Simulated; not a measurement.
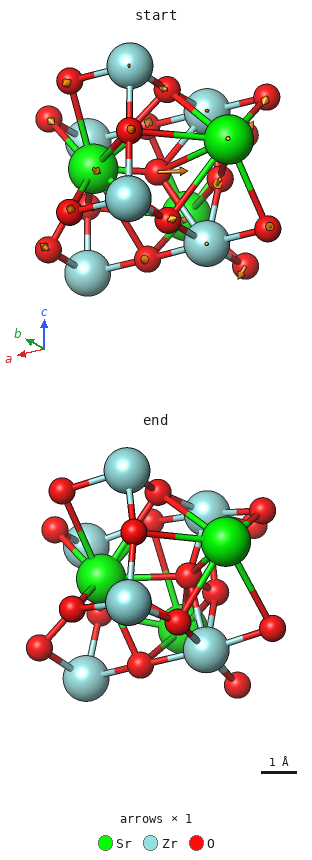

The structure of a defect cell of composition Sr₈Zr₈O₂₅ (cell charge +1) before (top) and after (bottom) a relaxation, at one scale. The orange arrows give the displacements, at their true length.

Style: ball-and-stick. Shown: the atoms within 4.2 Å of the atom that moves most (axes of the cell of the calculation), from a free direction.

Method: DFT, PBEsol, PAW, plane waves.

The input:
```yaml
crystal:
  lattice:
    - [8.260000, 0.000000, 0.000000]
    - [0.000000, 8.260000, 0.000000]
    - [0.000000, 0.000000, 8.260000]
  atoms:
    - { symbol: Sr, position: [0.004089, 0.999875, 0.999338] }
    - { symbol: Sr, position: [0.998904, 0.992090, 0.500272] }
    - { symbol: Sr, position: [0.997246, 0.496886, 0.003886] }
    - { symbol: Sr, position: [0.999737, 0.495920, 0.502479] }
    - { symbol: Sr, position: [0.499383, 0.002766, 0.003076] }
    - { symbol: Sr, position: [0.500179, 0.998073, 0.499877] }
    - { symbol: Sr, position: [0.499470, 0.505464, 0.000146] }
    - { symbol: Sr, position: [0.537262, 0.538156, 0.498642], spin: 0.111 }
    - { symbol: Zr, position: [0.252402, 0.248276, 0.252320], spin: 0.111 }
    - { symbol: Zr, position: [0.249199, 0.251639, 0.749965], spin: 0.111 }
    - { symbol: Zr, position: [0.254826, 0.747838, 0.248436] }
    - { symbol: Zr, position: [0.245719, 0.751271, 0.748005] }
    - { symbol: Zr, position: [0.747950, 0.249641, 0.251686] }
    - { symbol: Zr, position: [0.748254, 0.245004, 0.751759] }
    - { symbol: Zr, position: [0.750732, 0.750605, 0.249277] }
    - { symbol: Zr, position: [0.747394, 0.748302, 0.750304] }
    - { symbol: O, position: [0.245299, 0.251189, 0.002503] }
    - { symbol: O, position: [0.218232, 0.214808, 0.500746], spin: 0.111 }
    - { symbol: O, position: [0.245570, 0.749947, 0.003969] }
    - { symbol: O, position: [0.249926, 0.747906, 0.504187] }
    - { symbol: O, position: [0.748633, 0.248098, 0.001566] }
    - { symbol: O, position: [0.748837, 0.249112, 0.502679] }
    - { symbol: O, position: [0.751872, 0.749277, 0.003916] }
    - { symbol: O, position: [0.747311, 0.747535, 0.496291] }
    - { symbol: O, position: [0.997137, 0.249998, 0.249444] }
    - { symbol: O, position: [0.000172, 0.251888, 0.747755] }
    - { symbol: O, position: [0.004112, 0.748686, 0.249298] }
    - { symbol: O, position: [0.998835, 0.752239, 0.751933] }
    - { symbol: O, position: [0.499015, 0.248545, 0.248898], spin: 0.111 }
    - { symbol: O, position: [0.500679, 0.251105, 0.751088], spin: 0.111 }
    - { symbol: O, position: [0.498215, 0.749839, 0.250887] }
    - { symbol: O, position: [0.496447, 0.751331, 0.747416] }
    - { symbol: O, position: [0.253872, 0.997512, 0.254604] }
    - { symbol: O, position: [0.252852, 0.001398, 0.749099] }
    - { symbol: O, position: [0.250307, 0.499360, 0.251950], spin: 0.111 }
    - { symbol: O, position: [0.254736, 0.498422, 0.748064], spin: 0.111 }
    - { symbol: O, position: [0.748832, 0.002274, 0.250000] }
    - { symbol: O, position: [0.752258, 0.998560, 0.750201] }
    - { symbol: O, position: [0.748512, 0.500959, 0.252801] }
    - { symbol: O, position: [0.748923, 0.497035, 0.749349] }
    - { symbol: O, position: [0.373306, 0.376869, 0.504956], spin: 0.111 }
  symmetry: { detect: false }
kpoints:
  mp_grid: { grid: [1, 1, 1], shift: [0.25, 0.25, 0.25] }
hamiltonian:
  xc: pbesol
total_charge: 1
magnetization:
  spin_polarized: true
scf:
  occupations: { method: fermi_dirac, width: 0.01 }
relax:
  f_tol: 0.03
  max_steps: 80
  escape_saddle: false
  adjacent_minimum: "off"
output:
  forces: true
  eigenvalues: true
  populations: true
  charged_corrections: { epsilon: 30 }
```

Launched with:
```bash
dft run in.yaml --threads 8 --pin off --max-ram 118750MiB --runs-dir r --events-out ev --progress --plain --backend cuda --devices 0,
```

Summarise the run.

After 16 geometry steps the energy has fallen by 5.381 eV per cell of the calculation. The largest force component goes from 5.7 to 0.012 eV/Å. The atom that moves furthest is O41 (0.90 Å along [−2 −1 0]). Largest moves by element: O 0.90 Å, Sr 0.32 Å, Zr 0.10 Å. The cell doesn't change. Near-neighbour distances that change, for instance: Sr4–O18 2.941 → 3.728 Å, Sr6–O34 2.900 → 3.654 Å, Sr8–O41 1.900 → 2.527 Å, Sr4–O41 3.239 → 2.717 Å. Among the angles between lasting bonds that change: Zr9–O41–Zr10 109.3° → 145.1°, Sr8–O41–Zr9 123.3° → 100.7°, Sr8–O41–Zr10 127.3° → 106.6°. The run took 28 s on 1 × NVIDIA GB300 Max-Q with 8 threads of Arm Neoverse-V2, peak memory 1.9 GiB.

Limits of the set-up: the periodic images lie only 8.3 Å apart, so the values are limited by the cell's size; the cell is charged, on a uniform background, and energies carry no finite-size correction.
